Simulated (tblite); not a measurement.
Geometry relaxation of C5H6F2OSi (part 1 of 2)

- system: C5H6F2OSi, SMILES FC(F)OC1=CC=C[SiH2]1
- method: GFN2-xTB geometry optimisation, gas phase (tblite 0.8.0)

It belongs to a series of runs on one base structure; here: H on C replaced by OCHF2.

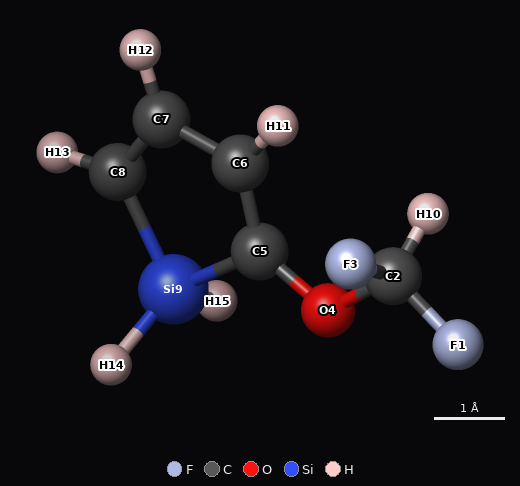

Figure 1. The structure as given in the input (ball-and-stick view, seen at a tilt; atoms are numbered from 1 in the order of the input). Bond lengths as drawn: C–C 1.35 to 1.45 Å, C–F 1.35 to 1.37 Å, C–H 1.08 to 1.09 Å, C–O 1.36 to 1.42 Å, C–Si 1.88 to 1.91 Å and H–Si 1.47 to 1.48 Å.

Input:
```
{"job": {"kind": "relax", "xc": "GFN2-xTB", "basis": "xTB"}, "charge": 0, "multiplicity": 1}
F      3.781900    -0.046800     0.284300
C      2.553100     0.277100    -0.238100
F      2.472600     1.621100    -0.200800
O      1.574500    -0.274500     0.625200
C      0.267700    -0.143200     0.258400
C     -0.275000     0.509100    -0.808100
C     -1.720800     0.456400    -0.908000
C     -2.337000    -0.230300     0.073800
Si    -1.109600    -0.942400     1.308600
H      2.489100    -0.107000    -1.249700
H      0.285000     1.063400    -1.550300
H     -2.245600     0.943400    -1.715100
H     -3.410000    -0.389500     0.188800
H     -1.250400    -0.314700     2.643700
H     -1.079800    -2.414200     1.265500
```

The first line tells a small driver script what to run in tblite; the rest is the geometry in Å.

Command:
```bash
OMP_NUM_THREADS=1 python <driver script> task.json out
```

The program's output:
```
step      E/eV     max force
  0    -788.22785    2.295
  1    -788.34096    0.596
  2    -788.35981    0.410
  3    -788.37230    0.347
  4    -788.38569    0.287
  5    -788.39229    0.245
  6    -788.39712    0.156
  7    -788.40007    0.185
  8    -788.40316    0.162
  9    -788.40541    0.108
 10    -788.40675    0.102
 11    -788.40777    0.091
 12    -788.40870    0.081
 13    -788.40941    0.066
 14    -788.40984    0.066
 15    -788.41017    0.063
 16    -788.41055    0.061
 17    -788.41094    0.051
 18    -788.41122    0.034
 19    -788.41139    0.026
 20    -788.41155    0.031
 21    -788.41176    0.041
 22    -788.41201    0.041
 23    -788.41221    0.039
 24    -788.41235    0.029
 25    -788.41246    0.025
 26    -788.41258    0.030
 27    -788.41272    0.037
 28    -788.41289    0.036
 29    -788.41311    0.041
 30    -788.41337    0.043
 31    -788.41362    0.036
 32    -788.41381    0.029
 33    -788.41394    0.023
 34    -788.41403    0.019
 35    -788.41411    0.020
 36    -788.41418    0.020
 37    -788.41425    0.029
 38    -788.41434    0.033
 39    -788.41445    0.027
 40    -788.41456    0.029
 41    -788.41463    0.025
 42    -788.41468    0.019
 43    -788.41472    0.016
 44    -788.41477    0.016
 45    -788.41482    0.019
 46    -788.41486    0.018
 47    -788.41490    0.022
 48    -788.41496    0.020
 49    -788.41501    0.018
 50    -788.41506    0.014
 51    -788.41510    0.016
 52    -788.41514    0.021
 53    -788.41520    0.022
 54    -788.41527    0.019
 55    -788.41531    0.012
 56    -788.41533    0.011
 57    -788.41534    0.008
```

Trajectory as extended XYZ (Å, eV, eV/Å), 32 of the 58 frames kept, from step=0 to step=57:
```
15
Properties=species:S:1:pos:R:3:forces:R:3 step=0 energy=-788.22785
F     3.7819   -0.0468    0.2843   -1.0770   0.2060  -0.4710
C     2.5531    0.2771   -0.2381   -0.2960  -0.4540   2.2300
F     2.4726    1.6211   -0.2008    0.1350  -0.2210  -0.2990
O     1.5745   -0.2745    0.6252    1.4030   0.5280  -1.0430
C     0.2677   -0.1432    0.2584   -0.7600   0.4160  -0.8130
C    -0.2750    0.5091   -0.8081    0.7460  -0.3180   0.5910
C    -1.7208    0.4564   -0.9080   -0.3480  -0.4750   0.6990
C    -2.3370   -0.2303    0.0738   -0.4320  -0.1300   0.0780
Si   -1.1096   -0.9424    1.3086   -0.0580   0.1320   0.1350
H     2.4891   -0.1070   -1.2497   -0.0150   0.0330  -0.4780
H     0.2850    1.0634   -1.5503    0.0100  -0.0510   0.0630
H    -2.2456    0.9434   -1.7151    0.1250   0.0440  -0.0470
H    -3.4100   -0.3895    0.1888    0.3560   0.3190  -0.4360
H    -1.2504   -0.3147    2.6437    0.1240  -0.2470  -0.3030
H    -1.0798   -2.4142    1.2655    0.0850   0.2180   0.0940
15
Properties=species:S:1:pos:R:3:forces:R:3 step=2 energy=-788.35981
F     3.7585   -0.0430    0.2760   -0.1470  -0.0590   0.0930
C     2.5425    0.2631   -0.1994   -0.1530  -0.0310  -0.3470
F     2.4766    1.6187   -0.2085    0.0820   0.0350  -0.1410
O     1.5992   -0.2638    0.6040   -0.1590  -0.1110   0.1640
C     0.2621   -0.1400    0.2498    0.0580   0.0800  -0.2190
C    -0.2653    0.5084   -0.8052   -0.0790  -0.1690   0.2560
C    -1.7269    0.4469   -0.8937    0.0450  -0.0710   0.1220
C    -2.3462   -0.2357    0.0791    0.0720  -0.1050   0.1410
Si   -1.1106   -0.9390    1.3111    0.0470   0.0430  -0.0370
H     2.4891   -0.1022   -1.2541   -0.0080   0.2300   0.1800
H     0.2850    1.0614   -1.5477    0.0670   0.0340  -0.0470
H    -2.2401    0.9429   -1.7136    0.1780  -0.0890   0.1570
H    -3.4046   -0.3805    0.1760   -0.1870   0.1900  -0.3110
H    -1.2467   -0.3216    2.6358    0.1020  -0.1350  -0.0980
H    -1.0771   -2.4075    1.2684    0.0830   0.1580   0.0870
15
Properties=species:S:1:pos:R:3:forces:R:3 step=4 energy=-788.38569
F     3.7417   -0.0462    0.2794    0.0100  -0.1110   0.0940
C     2.5305    0.2587   -0.2049    0.0810   0.2620   0.0860
F     2.4826    1.6197   -0.2202   -0.0260  -0.0160  -0.0650
O     1.5956   -0.2664    0.6055   -0.0840  -0.0230   0.0590
C     0.2676   -0.1412    0.2447   -0.1800  -0.0610   0.0340
C    -0.2675    0.5062   -0.8014    0.0970  -0.0350   0.0470
C    -1.7255    0.4389   -0.8809    0.1210   0.0110  -0.0060
C    -2.3476   -0.2436    0.0888   -0.1260   0.0180  -0.0430
Si   -1.1065   -0.9355    1.3092    0.0820  -0.0270  -0.0460
H     2.4878   -0.0870   -1.2474   -0.0920  -0.0230  -0.2540
H     0.2867    1.0604   -1.5466   -0.0450  -0.0170   0.0200
H    -2.2267    0.9369   -1.7027    0.0570  -0.0550   0.0940
H    -3.4140   -0.3651    0.1513   -0.0760   0.1050  -0.1750
H    -1.2385   -0.3323    2.6280    0.0900  -0.0230   0.0890
H    -1.0704   -2.3957    1.2752    0.0930  -0.0040   0.0660
15
Properties=species:S:1:pos:R:3:forces:R:3 step=6 energy=-788.39712
F     3.7311   -0.0538    0.2865    0.0180  -0.0430   0.0360
C     2.5255    0.2656   -0.2051    0.0450  -0.0160   0.0110
F     2.4850    1.6212   -0.2307   -0.0460   0.0600   0.0340
O     1.5899   -0.2674    0.6078    0.0520   0.1010  -0.0560
C     0.2647   -0.1461    0.2451   -0.0130  -0.0380   0.0750
C    -0.2650    0.5040   -0.7983    0.0460  -0.0170   0.0010
C    -1.7194    0.4332   -0.8713    0.0600   0.0720  -0.1200
C    -2.3533   -0.2467    0.0913   -0.0930   0.0210  -0.0330
Si   -1.1018   -0.9347    1.3065   -0.1190  -0.0440   0.0500
H     2.4819   -0.0778   -1.2544   -0.0790  -0.0390  -0.0810
H     0.2855    1.0589   -1.5447   -0.0300  -0.0090   0.0160
H    -2.2155    0.9307   -1.6916   -0.0240   0.0110  -0.0150
H    -3.4245   -0.3494    0.1258    0.0050   0.0440  -0.0760
H    -1.2279   -0.3404    2.6279    0.0860   0.0140   0.1150
H    -1.0607   -2.3892    1.2833    0.0930  -0.1170   0.0450
15
Properties=species:S:1:pos:R:3:forces:R:3 step=7 energy=-788.40007
F     3.7294   -0.0570    0.2895   -0.0150  -0.0020  -0.0090
C     2.5258    0.2677   -0.2055    0.0010  -0.0870  -0.0480
F     2.4843    1.6230   -0.2325   -0.0200   0.0420   0.0460
O     1.5891   -0.2657    0.6076    0.0700   0.0950  -0.0480
C     0.2632   -0.1481    0.2468    0.0560  -0.0110   0.0520
C    -0.2632    0.5028   -0.7971   -0.0080  -0.0140  -0.0080
C    -1.7164    0.4332   -0.8714   -0.0220  -0.0120  -0.0060
C    -2.3564   -0.2465    0.0905    0.0450   0.0620  -0.0810
Si   -1.1031   -0.9356    1.3068   -0.1670  -0.0380   0.0700
H     2.4785   -0.0766   -1.2585   -0.0490  -0.0100   0.0300
H     0.2844    1.0584   -1.5440    0.0000  -0.0020   0.0120
H    -2.2133    0.9294   -1.6892   -0.0420   0.0500  -0.0770
H    -3.4274   -0.3446    0.1177   -0.0140   0.0310  -0.0570
H    -1.2233   -0.3420    2.6309    0.0810   0.0050   0.0840
H    -1.0561   -2.3904    1.2864    0.0850  -0.1080   0.0400
15
Properties=species:S:1:pos:R:3:forces:R:3 step=9 energy=-788.40541
F     3.7259   -0.0623    0.2931   -0.0290   0.0470  -0.0930
C     2.5263    0.2689   -0.2088   -0.0620  -0.0370  -0.0460
F     2.4827    1.6269   -0.2330    0.0430  -0.0360   0.0210
O     1.5906   -0.2587    0.6065   -0.0060  -0.0080   0.0470
C     0.2623   -0.1516    0.2518    0.0210   0.0320  -0.0060
C    -0.2606    0.4994   -0.7948   -0.0510  -0.0170   0.0090
C    -1.7125    0.4333   -0.8730   -0.0590  -0.0070  -0.0190
C    -2.3598   -0.2433    0.0855    0.0440  -0.0030   0.0050
Si   -1.1138   -0.9394    1.3108   -0.0670  -0.0150   0.0280
H     2.4702   -0.0753   -1.2639    0.0120   0.0200   0.1050
H     0.2830    1.0574   -1.5421    0.0410  -0.0060   0.0160
H    -2.2118    0.9301   -1.6895   -0.0070   0.0510  -0.0820
H    -3.4326   -0.3347    0.1011    0.0180   0.0180  -0.0270
H    -1.2110   -0.3445    2.6404    0.0530  -0.0240   0.0080
H    -1.0435   -2.3980    1.2939    0.0480  -0.0170   0.0330
15
Properties=species:S:1:pos:R:3:forces:R:3 step=11 energy=-788.40777
F     3.7231   -0.0622    0.2891    0.0240   0.0150  -0.0770
C     2.5234    0.2682   -0.2107   -0.0330   0.0320   0.0590
F     2.4843    1.6266   -0.2322    0.0250  -0.0150   0.0010
O     1.5906   -0.2559    0.6084   -0.0660  -0.0340   0.0520
C     0.2617   -0.1518    0.2544   -0.0690   0.0100   0.0080
C    -0.2616    0.4973   -0.7937   -0.0100   0.0060  -0.0040
C    -1.7134    0.4336   -0.8757   -0.0120   0.0040  -0.0200
C    -2.3604   -0.2423    0.0835   -0.0100  -0.0020  -0.0130
Si   -1.1215   -0.9420    1.3139    0.0580   0.0030  -0.0250
H     2.4667   -0.0741   -1.2620   -0.0090  -0.0140   0.0000
H     0.2844    1.0562   -1.5398    0.0280  -0.0190   0.0270
H    -2.2114    0.9331   -1.6941    0.0190   0.0120  -0.0260
H    -3.4336   -0.3291    0.0919    0.0050   0.0000   0.0020
H    -1.2021   -0.3471    2.6455    0.0280  -0.0290  -0.0100
H    -1.0348   -2.4023    1.2995    0.0220   0.0310   0.0270
15
Properties=species:S:1:pos:R:3:forces:R:3 step=13 energy=-788.40941
F     3.7221   -0.0612    0.2809    0.0290  -0.0270  -0.0150
C     2.5184    0.2684   -0.2088    0.0080   0.0080   0.0450
F     2.4871    1.6259   -0.2314   -0.0270   0.0210   0.0120
O     1.5865   -0.2557    0.6131   -0.0260   0.0130   0.0030
C     0.2576   -0.1511    0.2568   -0.0330  -0.0010   0.0080
C    -0.2634    0.4963   -0.7933    0.0180   0.0190  -0.0090
C    -1.7151    0.4339   -0.8789    0.0240   0.0070  -0.0080
C    -2.3611   -0.2419    0.0814   -0.0210   0.0060  -0.0310
Si   -1.1237   -0.9435    1.3145    0.0460   0.0180  -0.0330
H     2.4632   -0.0738   -1.2594   -0.0560  -0.0250  -0.0250
H     0.2877    1.0541   -1.5362    0.0160  -0.0120   0.0150
H    -2.2094    0.9360   -1.6991    0.0200  -0.0160   0.0110
H    -3.4343   -0.3249    0.0849   -0.0150  -0.0180   0.0250
H    -1.1933   -0.3514    2.6482    0.0100  -0.0230  -0.0140
H    -1.0267   -2.4032    1.3056    0.0070   0.0300   0.0150
15
Properties=species:S:1:pos:R:3:forces:R:3 step=15 energy=-788.41017
F     3.7231   -0.0622    0.2761   -0.0140  -0.0260   0.0060
C     2.5163    0.2687   -0.2065    0.0050  -0.0130  -0.0230
F     2.4868    1.6265   -0.2301   -0.0300   0.0010   0.0200
O     1.5833   -0.2548    0.6158    0.0280   0.0290   0.0000
C     0.2546   -0.1504    0.2579    0.0420   0.0120  -0.0090
C    -0.2636    0.4967   -0.7933    0.0110   0.0090   0.0000
C    -1.7148    0.4343   -0.8808    0.0090  -0.0010   0.0040
C    -2.3620   -0.2415    0.0788    0.0030  -0.0040  -0.0070
Si   -1.1227   -0.9431    1.3130   -0.0210   0.0140  -0.0120
H     2.4582   -0.0748   -1.2586   -0.0600  -0.0030   0.0200
H     0.2905    1.0527   -1.5340    0.0200   0.0070  -0.0090
H    -2.2075    0.9367   -1.7011    0.0080  -0.0080  -0.0020
H    -3.4354   -0.3242    0.0835   -0.0060  -0.0180   0.0210
H    -1.1888   -0.3548    2.6483    0.0020  -0.0140  -0.0130
H    -1.0226   -2.4017    1.3092    0.0040   0.0130   0.0050
15
Properties=species:S:1:pos:R:3:forces:R:3 step=17 energy=-788.41094
F     3.7232   -0.0654    0.2715   -0.0410  -0.0070  -0.0020
C     2.5148    0.2686   -0.2053   -0.0180  -0.0050  -0.0380
F     2.4839    1.6270   -0.2271    0.0030  -0.0220   0.0070
O     1.5822   -0.2518    0.6188    0.0330   0.0020   0.0270
C     0.2545   -0.1487    0.2584    0.0490   0.0140  -0.0060
C    -0.2624    0.4980   -0.7935    0.0080  -0.0030   0.0030
C    -1.7135    0.4349   -0.8826   -0.0070  -0.0070   0.0060
C    -2.3630   -0.2414    0.0755    0.0210  -0.0100   0.0190
Si   -1.1227   -0.9414    1.3102   -0.0350  -0.0010   0.0100
H     2.4478   -0.0765   -1.2568   -0.0340   0.0180   0.0260
H     0.2950    1.0519   -1.5325    0.0090   0.0230  -0.0260
H    -2.2048    0.9366   -1.7034   -0.0010   0.0040  -0.0180
H    -3.4368   -0.3253    0.0842    0.0170  -0.0080   0.0000
H    -1.1842   -0.3593    2.6475   -0.0070   0.0050   0.0000
H    -1.0183   -2.3990    1.3132    0.0010  -0.0040  -0.0080
15
Properties=species:S:1:pos:R:3:forces:R:3 step=18 energy=-788.41122
F     3.7222   -0.0671    0.2696   -0.0310  -0.0030  -0.0090
C     2.5138    0.2685   -0.2053   -0.0220   0.0010  -0.0150
F     2.4827    1.6268   -0.2256    0.0160  -0.0160  -0.0030
O     1.5825   -0.2504    0.6207    0.0130  -0.0100   0.0300
C     0.2554   -0.1477    0.2586    0.0210   0.0080   0.0050
C    -0.2616    0.4985   -0.7935    0.0120  -0.0050   0.0010
C    -1.7130    0.4349   -0.8833    0.0000  -0.0060   0.0010
C    -2.3631   -0.2416    0.0744    0.0210  -0.0050   0.0160
Si   -1.1235   -0.9407    1.3092   -0.0110  -0.0060   0.0140
H     2.4425   -0.0768   -1.2557   -0.0230   0.0180   0.0070
H     0.2971    1.0520   -1.5325   -0.0030   0.0220  -0.0220
H    -2.2037    0.9366   -1.7047   -0.0010   0.0020  -0.0130
H    -3.4370   -0.3259    0.0844    0.0230  -0.0050  -0.0080
H    -1.1823   -0.3612    2.6472   -0.0120   0.0130   0.0080
H    -1.0163   -2.3979    1.3147   -0.0020  -0.0090  -0.0130
15
Properties=species:S:1:pos:R:3:forces:R:3 step=20 energy=-788.41155
F     3.7199   -0.0690    0.2671    0.0040  -0.0080  -0.0150
C     2.5116    0.2684   -0.2055   -0.0120   0.0000   0.0240
F     2.4824    1.6261   -0.2245    0.0150   0.0070  -0.0080
O     1.5832   -0.2494    0.6238   -0.0210  -0.0060   0.0100
C     0.2569   -0.1466    0.2593   -0.0260  -0.0020   0.0160
C    -0.2599    0.4989   -0.7937    0.0120   0.0000  -0.0030
C    -1.7122    0.4347   -0.8839    0.0190   0.0000  -0.0060
C    -2.3623   -0.2419    0.0740    0.0130   0.0070  -0.0040
Si   -1.1243   -0.9404    1.3090    0.0280  -0.0060   0.0130
H     2.4358   -0.0763   -1.2547   -0.0190   0.0080  -0.0190
H     0.2987    1.0532   -1.5334   -0.0190   0.0060  -0.0010
H    -2.2025    0.9364   -1.7064    0.0070  -0.0100   0.0050
H    -3.4360   -0.3267    0.0839    0.0190  -0.0040  -0.0100
H    -1.1812   -0.3622    2.6474   -0.0150   0.0170   0.0120
H    -1.0145   -2.3973    1.3156   -0.0040  -0.0090  -0.0150
15
Properties=species:S:1:pos:R:3:forces:R:3 step=22 energy=-788.41201
F     3.7166   -0.0725    0.2622    0.0300  -0.0180  -0.0180
C     2.5074    0.2679   -0.2045    0.0120  -0.0040   0.0230
F     2.4833    1.6255   -0.2234    0.0010   0.0190   0.0010
O     1.5825   -0.2484    0.6294   -0.0270   0.0190  -0.0250
C     0.2574   -0.1447    0.2615   -0.0350  -0.0010   0.0080
C    -0.2568    0.4994   -0.7939   -0.0060   0.0060   0.0010
C    -1.7095    0.4342   -0.8852    0.0200   0.0000  -0.0030
C    -2.3592   -0.2418    0.0733    0.0050   0.0060  -0.0130
Si   -1.1234   -0.9403    1.3101    0.0280   0.0020   0.0080
H     2.4244   -0.0744   -1.2541   -0.0140  -0.0030  -0.0080
H     0.2993    1.0557   -1.5351   -0.0170  -0.0140   0.0260
H    -2.2001    0.9354   -1.7085    0.0150  -0.0180   0.0170
H    -3.4326   -0.3284    0.0826    0.0080  -0.0010  -0.0110
H    -1.1813   -0.3620    2.6487   -0.0160   0.0120   0.0070
H    -1.0125   -2.3975    1.3151   -0.0040  -0.0040  -0.0130
15
Properties=species:S:1:pos:R:3:forces:R:3 step=24 energy=-788.41235
F     3.7154   -0.0765    0.2568    0.0130  -0.0160  -0.0180
C     2.5045    0.2674   -0.2031    0.0150   0.0050  -0.0140
F     2.4842    1.6257   -0.2222    0.0030   0.0040   0.0100
O     1.5807   -0.2465    0.6330    0.0060   0.0230  -0.0160
C     0.2565   -0.1430    0.2635    0.0040   0.0050  -0.0030
C    -0.2548    0.5001   -0.7938   -0.0180   0.0030   0.0100
C    -1.7065    0.4337   -0.8865   -0.0080  -0.0070   0.0080
C    -2.3562   -0.2416    0.0723   -0.0010  -0.0110   0.0050
Si   -1.1215   -0.9401    1.3115   -0.0090   0.0040   0.0050
H     2.4139   -0.0731   -1.2535   -0.0020  -0.0030   0.0120
H     0.2993    1.0571   -1.5351    0.0050  -0.0100   0.0220
H    -2.1973    0.9336   -1.7096    0.0070  -0.0090   0.0010
H    -3.4292   -0.3299    0.0810    0.0000   0.0020  -0.0130
H    -1.1824   -0.3612    2.6501   -0.0140   0.0060   0.0000
H    -1.0111   -2.3977    1.3139   -0.0030   0.0030  -0.0100
15
Properties=species:S:1:pos:R:3:forces:R:3 step=26 energy=-788.41258
F     3.7159   -0.0798    0.2525   -0.0070  -0.0060  -0.0160
C     2.5042    0.2677   -0.2031    0.0010   0.0110  -0.0200
F     2.4852    1.6262   -0.2209    0.0190  -0.0030   0.0070
O     1.5800   -0.2438    0.6338    0.0250   0.0040   0.0170
C     0.2559   -0.1417    0.2645    0.0220   0.0030   0.0060
C    -0.2550    0.5007   -0.7930   -0.0030  -0.0020   0.0130
C    -1.7054    0.4330   -0.8866   -0.0190  -0.0070   0.0080
C    -2.3548   -0.2423    0.0720   -0.0110  -0.0150   0.0110
Si   -1.1208   -0.9398    1.3126   -0.0180   0.0010   0.0020
H     2.4085   -0.0726   -1.2527    0.0080   0.0010  -0.0020
H     0.2995    1.0571   -1.5333    0.0160   0.0050   0.0040
H    -2.1953    0.9318   -1.7100   -0.0070  -0.0010  -0.0130
H    -3.4275   -0.3306    0.0790   -0.0130  -0.0030  -0.0080
H    -1.1841   -0.3602    2.6509   -0.0120   0.0030  -0.0020
H    -1.0106   -2.3975    1.3124   -0.0010   0.0070  -0.0060
15
Properties=species:S:1:pos:R:3:forces:R:3 step=28 energy=-788.41289
F     3.7161   -0.0854    0.2446   -0.0080   0.0050  -0.0120
C     2.5036    0.2688   -0.2041   -0.0090   0.0010   0.0030
F     2.4885    1.6270   -0.2186    0.0350   0.0010  -0.0060
O     1.5808   -0.2393    0.6363    0.0160  -0.0120   0.0300
C     0.2565   -0.1398    0.2670    0.0080  -0.0030   0.0250
C    -0.2552    0.5015   -0.7907    0.0210  -0.0050   0.0100
C    -1.7049    0.4313   -0.8861    0.0000   0.0010  -0.0020
C    -2.3538   -0.2445    0.0723   -0.0230   0.0020  -0.0080
Si   -1.1210   -0.9392    1.3145   -0.0020   0.0020  -0.0050
H     2.4006   -0.0717   -1.2521    0.0110   0.0090  -0.0290
H     0.3009    1.0574   -1.5302    0.0090   0.0100  -0.0030
H    -2.1927    0.9289   -1.7115   -0.0170  -0.0040  -0.0080
H    -3.4262   -0.3317    0.0751   -0.0300  -0.0140   0.0050
H    -1.1877   -0.3584    2.6520   -0.0100  -0.0010  -0.0010
H    -1.0098   -2.3968    1.3097    0.0000   0.0060   0.0010
```

The GFN2-xTB geometry optimisation behind this (15 atoms in its input) took 0.32 s (wall time) on one thread of Arm Neoverse V2, with a peak memory of 0.18 GiB. The host was shared, so the time is rough.
